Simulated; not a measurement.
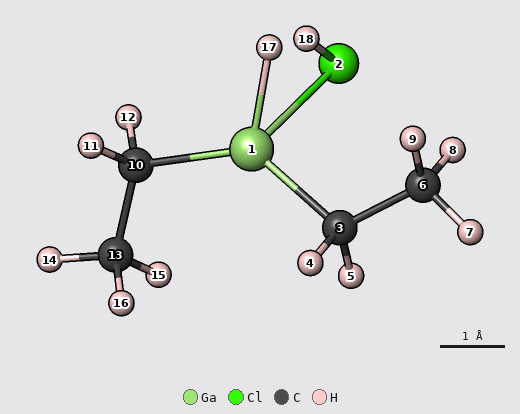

Figure 1. The input geometry (ball-and-stick view, seen at a tilt; atoms are numbered from 1 in the order of the input). Sticks mark near contacts. Bond lengths as drawn: Cl–Ga 2.72 Å, Cl–H 1.45 Å, C–C 1.53 Å, C–Ga 1.99 Å, C–H 1.11 Å and Ga–H 1.69 Å.

Molecular dynamics, with input and output: C4H12ClGa (part 1 of 3)

System: C4H12ClGa.
Method: RKS PBE/def2-SVP.

It belongs to a series of runs on one base structure; here: dynamics from the highest image of the converged band. Figures and captions count atoms from 1; the log counts them from 0 in places.

### Input
```yaml
crystal:
  periodic: [false, false, false]
  atoms:
    - { symbol: Ga, position_ang: [0.114852, -0.376614, -0.317695] }
    - { symbol: Cl, position_ang: [-0.284268, 1.456751, 1.653511] }
    - { symbol: C, position_ang: [1.924019, 0.120215, -0.973462] }
    - { symbol: H, position_ang: [2.197327, -0.626853, -1.751955] }
    - { symbol: H, position_ang: [1.811699, 1.085704, -1.513471] }
    - { symbol: C, position_ang: [3.00333, 0.212887, 0.110026] }
    - { symbol: H, position_ang: [3.987808, 0.511518, -0.309687] }
    - { symbol: H, position_ang: [2.736103, 0.958389, 0.886783] }
    - { symbol: H, position_ang: [3.150471, -0.7569, 0.62928] }
    - { symbol: C, position_ang: [-1.659506, -0.588647, -1.190524] }
    - { symbol: H, position_ang: [-1.834003, -1.684791, -1.269811] }
    - { symbol: H, position_ang: [-2.414209, -0.218216, -0.464805] }
    - { symbol: C, position_ang: [-1.814226, 0.09401, -2.555041] }
    - { symbol: H, position_ang: [-2.822973, -0.075523, -2.989702] }
    - { symbol: H, position_ang: [-1.673767, 1.192794, -2.488023] }
    - { symbol: H, position_ang: [-1.07828, -0.280991, -3.296766] }
    - { symbol: H, position_ang: [0.166897, -1.110178, 1.205284] }
    - { symbol: H, position_ang: [-0.045073, 0.031545, 1.676657] }
basis:
  gaussian: { orbitals: def2-SVP }
hamiltonian:
  xc: pbe
md:
  timestep: 0.5
  n_steps: 200
  ensemble: nve
  temperature: 300.0
  initial_velocities: maxwell_boltzmann
  seed: 2514
```

Machine: 4 threads of AMD EPYC (Zen 5), 32 GiB of memory available, shared host.

Launched with:
```bash
dft run input.yaml --threads 4 --pin off --max-ram 5120MiB --backend cpu --events-out ev --progress --plain --runs-dir out
```

### Output
```
Engine: dft, x86_64-unknown-linux-gnu
Functional definition: PBE
  parameter kappa = 0.804
  parameter beta = 0.06672455060314922
  exchange = pbe_x(kappa = kappa, mu = beta*pi^2/3)
  correlation = pbe_c(beta = beta)
1878 factors; their error is unknown
mean field evaluation 1: about -69191.5057 eV, gradient 9.0e1 eV
mean field evaluation 2: about -69150.0855 eV, gradient 1.5e2 eV
mean field evaluation 4: about -69211.1940 eV, gradient 6.1e0 eV
mean field evaluation 8: about -69211.3193 eV, gradient 1.9e-1 eV
mean field evaluation 16: about -69211.2348 eV, gradient 4.6e-4 eV
mean field -69211.23481060 eV, -2543.4659662296 hartree, gradient 1.5e-5 eV, S^2 0.000000; 0 other end points of the search recorded, 0 dependent functions left out
the calculation of the forces begins
reference -69211.23485374 eV, -2543.4659678152 hartree; 42, 42 occupied and 124, 124 virtual orbitals, 1878 factors
md step     0: t =     0.00 fs  T =   300.0 K  F+E_penalty+E_count = -69211.23481060 eV  E_kin = 0.620448 eV  conserved = -69210.61436260 eV  (30 SCF iters)
these checks for a lower state are left out or cut short: starts, cluster_reference, orbital_swaps, neighbouring_geometries, increment
1878 factors; their error is unknown
mean field -69211.21955727 eV, -2543.4654056801 hartree, gradient 1.9e-5 eV, S^2 0.000000; 0 other end points of the search recorded, 0 dependent functions left out
the calculation of the forces begins
reference -69211.21960045 eV, -2543.4654072671 hartree; 42, 42 occupied and 124, 124 virtual orbitals, 1878 factors
md step     1: t =     0.50 fs  T =   292.7 K  F+E_penalty+E_count = -69211.21955727 eV  E_kin = 0.605343 eV  conserved = -69210.61421444 eV  (30 SCF iters)
[... from here on the SCF iterations and repeated set-up lines of each step are left out, up to the last step ...]
md step     2: t =     1.00 fs  T =   272.7 K  F+E_penalty+E_count = -69211.17742360 eV  E_kin = 0.563887 eV  conserved = -69210.61353710 eV  (30 SCF iters)
md step     3: t =     1.50 fs  T =   245.1 K  F+E_penalty+E_count = -69211.11936642 eV  E_kin = 0.506858 eV  conserved = -69210.61250822 eV  (30 SCF iters)
md step     4: t =     2.00 fs  T =   217.6 K  F+E_penalty+E_count = -69211.06151781 eV  E_kin = 0.449991 eV  conserved = -69210.61152716 eV  (30 SCF iters)
md step     5: t =     2.50 fs  T =   197.3 K  F+E_penalty+E_count = -69211.01906191 eV  E_kin = 0.408031 eV  conserved = -69210.61103086 eV  (30 SCF iters)
md step     6: t =     3.00 fs  T =   187.8 K  F+E_penalty+E_count = -69210.99967188 eV  E_kin = 0.388445 eV  conserved = -69210.61122711 eV  (30 SCF iters)
md step     7: t =     3.50 fs  T =   187.8 K  F+E_penalty+E_count = -69211.00040903 eV  E_kin = 0.388453 eV  conserved = -69210.61195614 eV  (30 SCF iters)
md step     8: t =     4.00 fs  T =   192.1 K  F+E_penalty+E_count = -69211.01004848 eV  E_kin = 0.397232 eV  conserved = -69210.61281617 eV  (30 SCF iters)
md step     9: t =     4.50 fs  T =   194.2 K  F+E_penalty+E_count = -69211.01508501 eV  E_kin = 0.401665 eV  conserved = -69210.61342009 eV  (30 SCF iters)
md step    10: t =     5.00 fs  T =   189.6 K  F+E_penalty+E_count = -69211.00566871 eV  E_kin = 0.392091 eV  conserved = -69210.61357747 eV  (30 SCF iters)
md step    11: t =     5.50 fs  T =   176.7 K  F+E_penalty+E_count = -69210.97871740 eV  E_kin = 0.365407 eV  conserved = -69210.61331046 eV  (30 SCF iters)
md step    12: t =     6.00 fs  T =   157.2 K  F+E_penalty+E_count = -69210.93780997 eV  E_kin = 0.325042 eV  conserved = -69210.61276820 eV  (30 SCF iters)
md step    13: t =     6.50 fs  T =   134.9 K  F+E_penalty+E_count = -69210.89103013 eV  E_kin = 0.278899 eV  conserved = -69210.61213101 eV  (31 SCF iters)
md step    14: t =     7.00 fs  T =   114.4 K  F+E_penalty+E_count = -69210.84817370 eV  E_kin = 0.236618 eV  conserved = -69210.61155574 eV  (31 SCF iters)
md step    15: t =     7.50 fs  T =   100.1 K  F+E_penalty+E_count = -69210.81823274 eV  E_kin = 0.207078 eV  conserved = -69210.61115477 eV  (31 SCF iters)
md step    16: t =     8.00 fs  T =    95.0 K  F+E_penalty+E_count = -69210.80753734 eV  E_kin = 0.196542 eV  conserved = -69210.61099493 eV  (31 SCF iters)
md step    17: t =     8.50 fs  T =   100.3 K  F+E_penalty+E_count = -69210.81861411 eV  E_kin = 0.207509 eV  conserved = -69210.61110529 eV  (31 SCF iters)
md step    18: t =     9.00 fs  T =   115.2 K  F+E_penalty+E_count = -69210.84970226 eV  E_kin = 0.238225 eV  conserved = -69210.61147708 eV  (31 SCF iters)
md step    19: t =     9.50 fs  T =   136.8 K  F+E_penalty+E_count = -69210.89490831 eV  E_kin = 0.282847 eV  conserved = -69210.61206158 eV  (31 SCF iters)
md step    20: t =    10.00 fs  T =   160.7 K  F+E_penalty+E_count = -69210.94503935 eV  E_kin = 0.332276 eV  conserved = -69210.61276352 eV  (30 SCF iters)
md step    21: t =    10.50 fs  T =   181.7 K  F+E_penalty+E_count = -69210.98920677 eV  E_kin = 0.375773 eV  conserved = -69210.61343367 eV  (30 SCF iters)
md step    22: t =    11.00 fs  T =   195.0 K  F+E_penalty+E_count = -69211.01724667 eV  E_kin = 0.403367 eV  conserved = -69210.61387988 eV  (30 SCF iters)
md step    23: t =    11.50 fs  T =   197.7 K  F+E_penalty+E_count = -69211.02272773 eV  E_kin = 0.408814 eV  conserved = -69210.61391365 eV  (30 SCF iters)
md step    24: t =    12.00 fs  T =   189.7 K  F+E_penalty+E_count = -69211.00577495 eV  E_kin = 0.392335 eV  conserved = -69210.61344040 eV  (30 SCF iters)
md step    25: t =    12.50 fs  T =   174.9 K  F+E_penalty+E_count = -69210.97430698 eV  E_kin = 0.361739 eV  conserved = -69210.61256841 eV  (30 SCF iters)
md step    26: t =    13.00 fs  T =   159.8 K  F+E_penalty+E_count = -69210.94216034 eV  E_kin = 0.330523 eV  conserved = -69210.61163773 eV  (30 SCF iters)
md step    27: t =    13.50 fs  T =   151.2 K  F+E_penalty+E_count = -69210.92380239 eV  E_kin = 0.312717 eV  conserved = -69210.61108581 eV  (30 SCF iters)
md step    28: t =    14.00 fs  T =   153.1 K  F+E_penalty+E_count = -69210.92773500 eV  E_kin = 0.316547 eV  conserved = -69210.61118838 eV  (30 SCF iters)
md step    29: t =    14.50 fs  T =   164.7 K  F+E_penalty+E_count = -69210.95240075 eV  E_kin = 0.340529 eV  conserved = -69210.61187173 eV  (30 SCF iters)
md step    30: t =    15.00 fs  T =   181.1 K  F+E_penalty+E_count = -69210.98725882 eV  E_kin = 0.374484 eV  conserved = -69210.61277441 eV  (30 SCF iters)
md step    31: t =    15.50 fs  T =   195.7 K  F+E_penalty+E_count = -69211.01817455 eV  E_kin = 0.404686 eV  conserved = -69210.61348881 eV  (30 SCF iters)
md step    32: t =    16.00 fs  T =   203.0 K  F+E_penalty+E_count = -69211.03362970 eV  E_kin = 0.419856 eV  conserved = -69210.61377348 eV  (30 SCF iters)
md step    33: t =    16.50 fs  T =   200.7 K  F+E_penalty+E_count = -69211.02858445 eV  E_kin = 0.414977 eV  conserved = -69210.61360699 eV  (30 SCF iters)
md step    34: t =    17.00 fs  T =   189.5 K  F+E_penalty+E_count = -69211.00503910 eV  E_kin = 0.391921 eV  conserved = -69210.61311835 eV  (30 SCF iters)
md step    35: t =    17.50 fs  T =   173.0 K  F+E_penalty+E_count = -69210.97020256 eV  E_kin = 0.357712 eV  conserved = -69210.61249016 eV  (30 SCF iters)
md step    36: t =    18.00 fs  T =   155.6 K  F+E_penalty+E_count = -69210.93370712 eV  E_kin = 0.321818 eV  conserved = -69210.61188869 eV  (30 SCF iters)
md step    37: t =    18.50 fs  T =   141.9 K  F+E_penalty+E_count = -69210.90495334 eV  E_kin = 0.293516 eV  conserved = -69210.61143705 eV  (30 SCF iters)
md step    38: t =    19.00 fs  T =   135.3 K  F+E_penalty+E_count = -69210.89108726 eV  E_kin = 0.279877 eV  conserved = -69210.61121021 eV  (30 SCF iters)
md step    39: t =    19.50 fs  T =   137.6 K  F+E_penalty+E_count = -69210.89572937 eV  E_kin = 0.284488 eV  conserved = -69210.61124152 eV  (30 SCF iters)
md step    40: t =    20.00 fs  T =   148.4 K  F+E_penalty+E_count = -69210.91839821 eV  E_kin = 0.306871 eV  conserved = -69210.61152710 eV  (31 SCF iters)
md step    41: t =    20.50 fs  T =   165.6 K  F+E_penalty+E_count = -69210.95456735 eV  E_kin = 0.342540 eV  conserved = -69210.61202709 eV  (31 SCF iters)
md step    42: t =    21.00 fs  T =   185.5 K  F+E_penalty+E_count = -69210.99635335 eV  E_kin = 0.383694 eV  conserved = -69210.61265927 eV  (30 SCF iters)
md step    43: t =    21.50 fs  T =   203.4 K  F+E_penalty+E_count = -69211.03390465 eV  E_kin = 0.420613 eV  conserved = -69210.61329159 eV  (30 SCF iters)
md step    44: t =    22.00 fs  T =   214.6 K  F+E_penalty+E_count = -69211.05754630 eV  E_kin = 0.443795 eV  conserved = -69210.61375113 eV  (30 SCF iters)
md step    45: t =    22.50 fs  T =   216.0 K  F+E_penalty+E_count = -69211.06050985 eV  E_kin = 0.446650 eV  conserved = -69210.61385961 eV  (30 SCF iters)
md step    46: t =    23.00 fs  T =   207.0 K  F+E_penalty+E_count = -69211.04162463 eV  E_kin = 0.428111 eV  conserved = -69210.61351354 eV  (31 SCF iters)
md step    47: t =    23.50 fs  T =   190.5 K  F+E_penalty+E_count = -69211.00675062 eV  E_kin = 0.393971 eV  conserved = -69210.61277919 eV  (31 SCF iters)
md step    48: t =    24.00 fs  T =   172.0 K  F+E_penalty+E_count = -69210.96757394 eV  E_kin = 0.355642 eV  conserved = -69210.61193205 eV  (31 SCF iters)
md step    49: t =    24.50 fs  T =   157.6 K  F+E_penalty+E_count = -69210.93731525 eV  E_kin = 0.325959 eV  conserved = -69210.61135576 eV  (31 SCF iters)
md step    50: t =    25.00 fs  T =   151.6 K  F+E_penalty+E_count = -69210.92493717 eV  E_kin = 0.313614 eV  conserved = -69210.61132364 eV  (31 SCF iters)
md step    51: t =    25.50 fs  T =   154.4 K  F+E_penalty+E_count = -69210.93106692 eV  E_kin = 0.319246 eV  conserved = -69210.61182116 eV  (31 SCF iters)
md step    52: t =    26.00 fs  T =   162.3 K  F+E_penalty+E_count = -69210.94818762 eV  E_kin = 0.335622 eV  conserved = -69210.61256557 eV  (31 SCF iters)
md step    53: t =    26.50 fs  T =   170.0 K  F+E_penalty+E_count = -69210.96482486 eV  E_kin = 0.351627 eV  conserved = -69210.61319811 eV  (30 SCF iters)
md step    54: t =    27.00 fs  T =   172.9 K  F+E_penalty+E_count = -69210.97097789 eV  E_kin = 0.357501 eV  conserved = -69210.61347672 eV  (30 SCF iters)
md step    55: t =    27.50 fs  T =   168.5 K  F+E_penalty+E_count = -69210.96192914 eV  E_kin = 0.348581 eV  conserved = -69210.61334792 eV  (30 SCF iters)
md step    56: t =    28.00 fs  T =   157.8 K  F+E_penalty+E_count = -69210.93923554 eV  E_kin = 0.326325 eV  conserved = -69210.61291065 eV  (30 SCF iters)
md step    57: t =    28.50 fs  T =   143.6 K  F+E_penalty+E_count = -69210.90935874 eV  E_kin = 0.297027 eV  conserved = -69210.61233209 eV  (31 SCF iters)
md step    58: t =    29.00 fs  T =   130.2 K  F+E_penalty+E_count = -69210.88112689 eV  E_kin = 0.269347 eV  conserved = -69210.61178032 eV  (31 SCF iters)
md step    59: t =    29.50 fs  T =   121.7 K  F+E_penalty+E_count = -69210.86310808 eV  E_kin = 0.251727 eV  conserved = -69210.61138074 eV  (31 SCF iters)
md step    60: t =    30.00 fs  T =   121.1 K  F+E_penalty+E_count = -69210.86158106 eV  E_kin = 0.250376 eV  conserved = -69210.61120473 eV  (31 SCF iters)
md step    61: t =    30.50 fs  T =   129.6 K  F+E_penalty+E_count = -69210.87934134 eV  E_kin = 0.268068 eV  conserved = -69210.61127341 eV  (31 SCF iters)
md step    62: t =    31.00 fs  T =   146.9 K  F+E_penalty+E_count = -69210.91529358 eV  E_kin = 0.303720 eV  conserved = -69210.61157335 eV  (31 SCF iters)
md step    63: t =    31.50 fs  T =   170.5 K  F+E_penalty+E_count = -69210.96464629 eV  E_kin = 0.352583 eV  conserved = -69210.61206350 eV  (31 SCF iters)
md step    64: t =    32.00 fs  T =   196.8 K  F+E_penalty+E_count = -69211.01959928 eV  E_kin = 0.406926 eV  conserved = -69210.61267350 eV  (30 SCF iters)
md step    65: t =    32.50 fs  T =   221.1 K  F+E_penalty+E_count = -69211.07054695 eV  E_kin = 0.457253 eV  conserved = -69210.61329359 eV  (30 SCF iters)
md step    66: t =    33.00 fs  T =   238.9 K  F+E_penalty+E_count = -69211.10790234 eV  E_kin = 0.494131 eV  conserved = -69210.61377157 eV  (30 SCF iters)
md step    67: t =    33.50 fs  T =   246.9 K  F+E_penalty+E_count = -69211.12451822 eV  E_kin = 0.510580 eV  conserved = -69210.61393777 eV  (30 SCF iters)
md step    68: t =    34.00 fs  T =   244.0 K  F+E_penalty+E_count = -69211.11826943 eV  E_kin = 0.504599 eV  conserved = -69210.61367089 eV  (30 SCF iters)
md step    69: t =    34.50 fs  T =   232.5 K  F+E_penalty+E_count = -69211.09376957 eV  E_kin = 0.480778 eV  conserved = -69210.61299179 eV  (31 SCF iters)
md step    70: t =    35.00 fs  T =   217.5 K  F+E_penalty+E_count = -69211.06185011 eV  E_kin = 0.449725 eV  conserved = -69210.61212474 eV  (31 SCF iters)
md step    71: t =    35.50 fs  T =   205.3 K  F+E_penalty+E_count = -69211.03601193 eV  E_kin = 0.424575 eV  conserved = -69210.61143743 eV  (31 SCF iters)
md step    72: t =    36.00 fs  T =   200.9 K  F+E_penalty+E_count = -69211.02683926 eV  E_kin = 0.415591 eV  conserved = -69210.61124839 eV  (31 SCF iters)
md step    73: t =    36.50 fs  T =   205.8 K  F+E_penalty+E_count = -69211.03725010 eV  E_kin = 0.425626 eV  conserved = -69210.61162413 eV  (31 SCF iters)
md step    74: t =    37.00 fs  T =   217.2 K  F+E_penalty+E_count = -69211.06150306 eV  E_kin = 0.449161 eV  conserved = -69210.61234231 eV  (31 SCF iters)
md step    75: t =    37.50 fs  T =   229.9 K  F+E_penalty+E_count = -69211.08847895 eV  E_kin = 0.475425 eV  conserved = -69210.61305421 eV  (31 SCF iters)
md step    76: t =    38.00 fs  T =   238.6 K  F+E_penalty+E_count = -69211.10694133 eV  E_kin = 0.493453 eV  conserved = -69210.61348850 eV  (31 SCF iters)
md step    77: t =    38.50 fs  T =   239.9 K  F+E_penalty+E_count = -69211.10976321 eV  E_kin = 0.496209 eV  conserved = -69210.61355428 eV  (30 SCF iters)
md step    78: t =    39.00 fs  T =   233.2 K  F+E_penalty+E_count = -69211.09551651 eV  E_kin = 0.482201 eV  conserved = -69210.61331594 eV  (30 SCF iters)
md step    79: t =    39.50 fs  T =   219.9 K  F+E_penalty+E_count = -69211.06766755 eV  E_kin = 0.454757 eV  conserved = -69210.61291103 eV  (31 SCF iters)
md step    80: t =    40.00 fs  T =   203.1 K  F+E_penalty+E_count = -69211.03255794 eV  E_kin = 0.420085 eV  conserved = -69210.61247246 eV  (30 SCF iters)
md step    81: t =    40.50 fs  T =   186.3 K  F+E_penalty+E_count = -69210.99735698 eV  E_kin = 0.385277 eV  conserved = -69210.61208035 eV  (30 SCF iters)
md step    82: t =    41.00 fs  T =   172.6 K  F+E_penalty+E_count = -69210.96873303 eV  E_kin = 0.356979 eV  conserved = -69210.61175388 eV  (31 SCF iters)
md step    83: t =    41.50 fs  T =   164.8 K  F+E_penalty+E_count = -69210.95239396 eV  E_kin = 0.340909 eV  conserved = -69210.61148514 eV  (30 SCF iters)
md step    84: t =    42.00 fs  T =   165.2 K  F+E_penalty+E_count = -69210.95299329 eV  E_kin = 0.341685 eV  conserved = -69210.61130823 eV  (30 SCF iters)
md step    85: t =    42.50 fs  T =   175.1 K  F+E_penalty+E_count = -69210.97343430 eV  E_kin = 0.362088 eV  conserved = -69210.61134640 eV  (30 SCF iters)
md step    86: t =    43.00 fs  T =   194.0 K  F+E_penalty+E_count = -69211.01300818 eV  E_kin = 0.401262 eV  conserved = -69210.61174621 eV  (32 SCF iters)
md step    87: t =    43.50 fs  T =   219.0 K  F+E_penalty+E_count = -69211.06538985 eV  E_kin = 0.452881 eV  conserved = -69210.61250927 eV  (32 SCF iters)
md step    88: t =    44.00 fs  T =   244.4 K  F+E_penalty+E_count = -69211.11887908 eV  E_kin = 0.505495 eV  conserved = -69210.61338425 eV  (32 SCF iters)
```

The PBE/def2-SVP dynamics run behind this (18 atoms in its input) took 3 min on 4 threads of AMD EPYC 9R45 (Zen 5). The machine was shared, and the program was a development build.
